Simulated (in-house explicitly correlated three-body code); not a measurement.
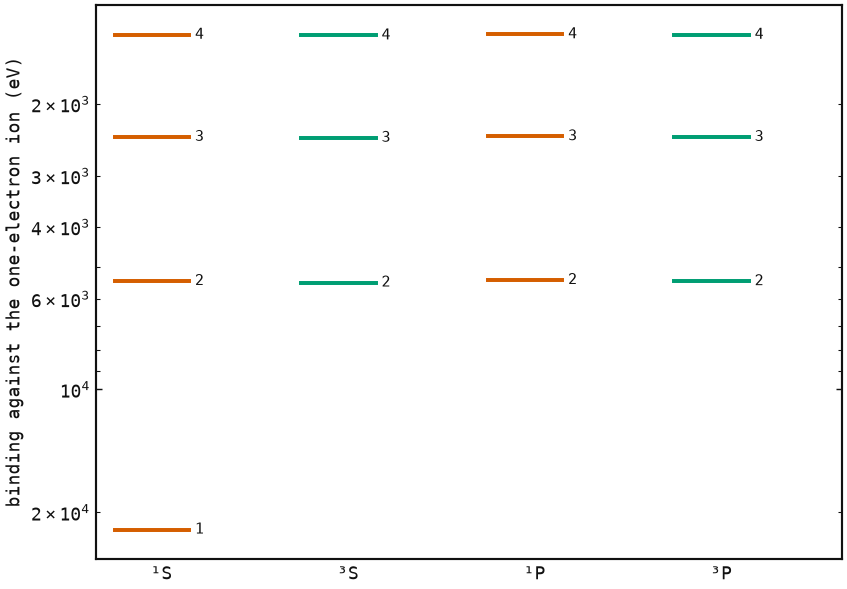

Two electrons around a point charge Z = 40.863. Computed variationally in 260 exponentially correlated functions with an in-house code, non-relativistic, converged to about 10⁻⁸ of the energy. The plot shows the bound S and P states that converged, by term and principal number n, on a logarithmic scale of binding.

### Describe the level scheme.

The ground state is bound by 22.03 keV. The n = 2 states drawn run, from the deepest, 2 ³S (5472 eV), 2 ³P (5431 eV), 2 ¹S (5425 eV), 2 ¹P (5395 eV). Exchange puts 2 ³S below 2 ¹S by 47.0 eV and 2 ³P below 2 ¹P by 35.7 eV. Quantum defects n − (Z − 1)/√(2 E(binding)): 2 ³S 0.012, 2 ³P 0.005, 2 ¹S 0.004, 2 ¹P −0.002.

Timing: the calculation behind this took 21 s of wall time on one thread of AMD EPYC 9R14 (Zen 4). The host was shared, so the time is rough.
